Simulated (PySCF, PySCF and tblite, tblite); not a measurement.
# C7H10Si: a path driven as ring inversion, and NMR exchange, part 2 of 2

PySCF and tblite. Atoms count from 0. The steps go on from the part before.

## (9) Barriers, rates and exchange

The job: settings as JSON, then the geometry in Å.

```
{"job": {"smiles": "[SiH3]C1C=CC=CC=C1", "charge": 0, "mult": 1, "motion": "ring", "what": "7-membered ring", "atoms": [1, 2, 3, 4, 5, 6, 7], "ring": [1, 2, 3, 4, 5, 6, 7], "study": "path", "level": {"kind": "nmr", "xc": "PBE0", "basis": "pcSseg-1", "solvent": "chloroform"}, "fields": [200, 360, 500], "first": 1, "seed": 181, "kind": "path"}, "charge": 0, "multiplicity": 1}
Si    -1.780981    -0.167118    -1.102537
C     -0.938534     0.772083     0.343515
C     -0.520413    -0.117529     1.470804
C      0.399003    -1.082403     1.376268
C      1.237052    -1.349242     0.236998
C      1.684760    -0.419443    -0.627590
C      1.396059     0.988408    -0.549615
C      0.277184     1.538958    -0.069862
H     -2.171131     0.841359    -2.091485
H     -2.971283    -0.817532    -0.548077
H     -0.923397    -1.164534    -1.730268
H     -1.676004     1.484134     0.727379
H     -1.020021     0.037399     2.419191
H      0.565648    -1.723890     2.233627
H      1.615757    -2.360769     0.154602
H      2.408954    -0.713282    -1.377585
H      2.186742     1.642881    -0.897209
H      0.221846     2.616837     0.020187
```

What it wrote:

```text
stationary points (kcal/mol above the start)
  n  kind          group   xTB      DFT    lowest mode
  0  minimum      Cs       0.00     0.00      58.8
  1  saddle       Cs       7.53     7.86     -75.1
  2  minimum      Cs       0.55     1.50     104.0

GFN2-xTB energies: T/K, barrier G, reaction G (kcal/mol), k forward, k back (1/s)
 150.00     7.63     0.38       23.7       85.5
 200.00     7.72     0.38   1.52e+04      4e+04
 250.00     7.82     0.38   7.56e+05   1.62e+06
 298.15     7.93     0.37   9.59e+06   1.78e+07
 350.00     8.05     0.35   6.85e+07   1.13e+08
 400.00     8.18     0.33   2.84e+08   4.28e+08
 500.00     8.45     0.27   2.11e+09   2.77e+09

PBE0/pcSseg-1 + D3(BJ), IEF-PCM chloroform energies: T/K, barrier G, reaction G (kcal/mol), k forward, k back (1/s)
 150.00     7.96     1.33       7.82        676
 200.00     8.05     1.33   6.63e+03   1.89e+05
 250.00     8.15     1.32   3.89e+05    5.6e+06
 298.15     8.26     1.31   5.49e+06   5.04e+07
 350.00     8.38     1.30   4.26e+07   2.74e+08
 400.00     8.51     1.27   1.87e+08   9.29e+08
 500.00     8.78     1.22   1.51e+09   5.15e+09
```

Barriers by level (kcal/mol; entropies in cal/(mol K)). Zero-point and thermal terms come from xTB in every row. ΔG‡ leaves symmetry out; the rate counts one path; effective ΔG‡, where given, is the barrier that would give that rate by Eyring's equation alone:

| level | ΔE‡ | with zero-point | ΔH‡ | ΔS‡ | ΔG‡ (298 K) | ΔE of reaction | k at 298 K (1/s) | effective ΔG‡ |
| --- | --- | --- | --- | --- | --- | --- | --- | --- |
| GFN2-xTB | 7.53 | 7.48 | 6.97 | -3.2 | 7.93 | 0.55 | 9.6e+06 | 7.93 |
| PBE0/pcSseg-1 + D3(BJ), IEF-PCM chloroform | 7.86 | 7.81 | 7.30 | -3.2 | 8.26 | 1.50 | 5.5e+06 | 8.26 |

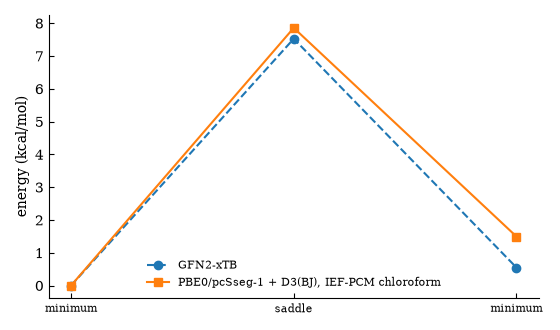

The xTB stationary points, at both levels.

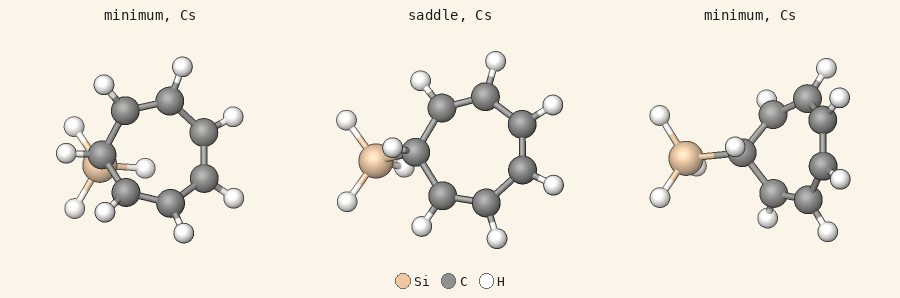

The stationary points in order.

Sites that the driver pairs across this motion, and where their lines would merge (no couplings; faster rotations or exchange between molecules can average them sooner):

```csv
nucleus,sites: shielding (ppm),proton frequency (MHz),spread (Hz),coalescence (K),lines at 298 K
29Si,Si0: 445.8; Si0 (end): 415.7,500,2991,not given,–
1H,H11: 28.42; H11 (end): 31.42,500,1500,not given,–
13C,"C2, C7: 57.2; C2, C7 (end): 63.9",500,853,not given,–
13C,C1: 157.6; C1 (end): 161.5,500,482,not given,–
13C,"C4, C5: 46.5; C4, C5 (end): 49.4",500,374,not given,–
1H,"H8, H9, H10: 28.19; H8, H9, H10 (end): 27.64",500,275,not given,–
1H,"H14, H15: 24.75; H14, H15 (end): 24.38",500,190,not given,–
1H,"H12, H17: 26.12; H12, H17 (end): 26.47",500,178,not given,–
```

A dash: the driver gave no coalescence for this row (it judged the minor form too scarce).

Rows that set an atom against itself at the end compare its shielding in the two forms.

## (10) Nudged elastic band

The job: settings as JSON, then the geometry in Å.

```
{"job": {"start": "idpp", "steps": 3, "xc": "GFN2-xTB", "basis": "xTB", "kind": "neb"}, "charge": 0, "multiplicity": 1}
Si    -1.780981    -0.167118    -1.102537
C     -0.938534     0.772083     0.343515
C     -0.520413    -0.117529     1.470804
C      0.399003    -1.082403     1.376268
C      1.237052    -1.349242     0.236998
C      1.684760    -0.419443    -0.627590
C      1.396059     0.988408    -0.549615
C      0.277184     1.538958    -0.069862
H     -2.171131     0.841359    -2.091485
H     -2.971283    -0.817532    -0.548077
H     -0.923397    -1.164534    -1.730268
H     -1.676004     1.484134     0.727379
H     -1.020021     0.037399     2.419191
H      0.565648    -1.723890     2.233627
H      1.615757    -2.360769     0.154602
H      2.408954    -0.713282    -1.377585
H      2.186742     1.642881    -0.897209
H      0.221846     2.616837     0.020187
```

What it wrote:

```text
image   E - E0 / eV
  0       0.0000
  1       0.4473
  2       0.8690
  3       1.0712
  4       0.9959
  5       0.5350
  6       0.0239
```

This input is unsound on purpose: too few band steps.

The run did not converge, so its numbers are no properties of the molecule.

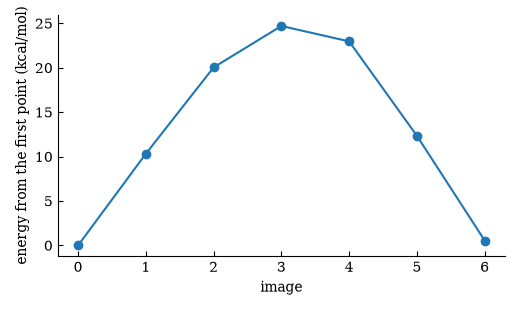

Energy along the band.

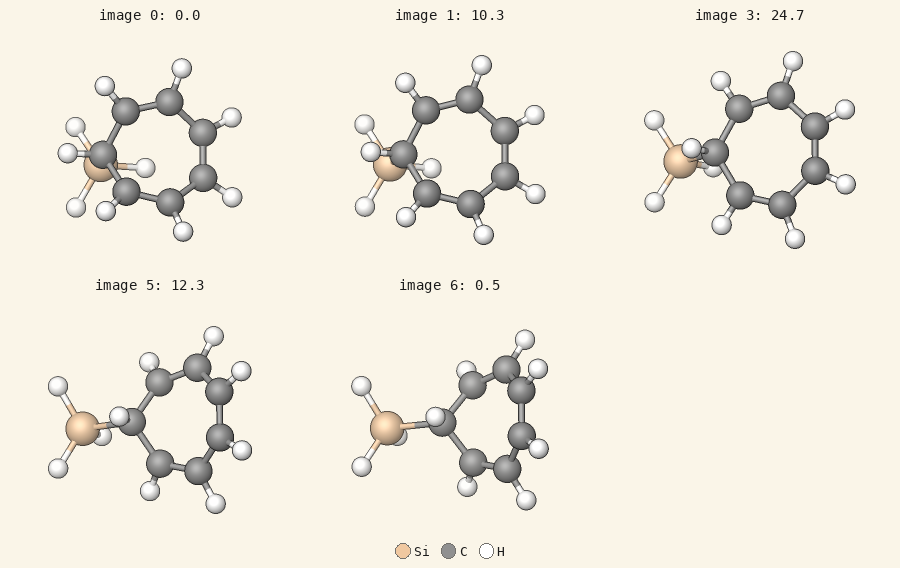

Images along the band, with energies in kcal/mol.

## (11) Summary of results

The summary covers parts 1 to 2.

```
                                            quantity                             value
barrier (PBE0/pcSseg-1 + D3(BJ), IEF-PCM chloroform)  ΔE‡ 7.9, ΔG‡(298 K) 8.3 kcal/mol
                                  barrier (GFN2-xTB)                  ΔE‡ 7.5 kcal/mol
                                       rate at 298 K                       5.5e+06 s⁻¹
                                     end of the path       1.5 kcal/mol from the start
             stages that failed or stayed incomplete                                 1
```

In words: DFT puts the top 7.9 kcal/mol above the start (xTB: 7.5); the rate from the DFT barrier is 5.5e+06 s⁻¹ at 298 K. An error of 1.4 kcal/mol changes that rate tenfold.
